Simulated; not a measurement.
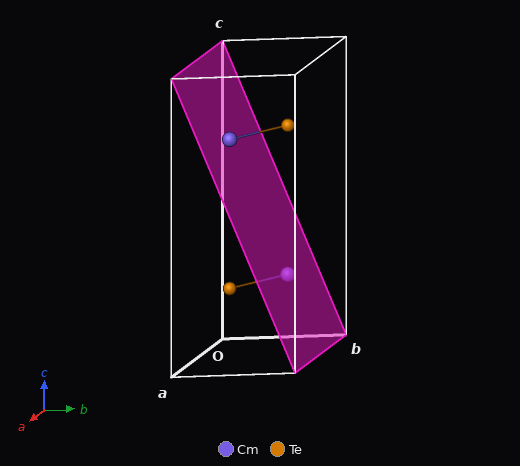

Every member of one family of equally spaced planes, hx + ky + lz = a whole number, that cuts the unit cell is shaded (one member passes through the origin O, touching the cell only at an edge or corner). Crystal: CmTe, the input geometry of an electronic-structure calculation (not necessarily at equilibrium); the starting structure was generated, so it need not be a known form of this composition. Symmetry computed with spglib at a tolerance of 0.002 Å; standard conventional cell.

a = 5.174 Å, b = 5.174 Å, c = 13.200 Å, α = 90.00°, β = 90.00°, γ = 120.00°.

What are the Miller indices?

Answer. (0 1 1), in four indices (0 1 −1 1); the opposite sign names the same planes. The member next to the origin meets the axes a never, b at 1, c at 1.

What is the spacing?

Answer. d = 4.243 Å.

Which atoms of the cell lie in these planes (within 0.03 Å)?

Answer. No atom.

The space group is No. 194, P6_3/mmc. How many reflections hkl are equivalent to this one (itself included), and does it occur?

Answer. 12 reflections are equivalent in the Laue class 6/mmm. The space group allows the reflection.

Time and hardware: the PBEsol fixed-volume relaxation behind this (4 atoms in its input) was stopped at its time limit after 2.5 min of wall time on 4 threads (processor not recorded). The program was a development build.
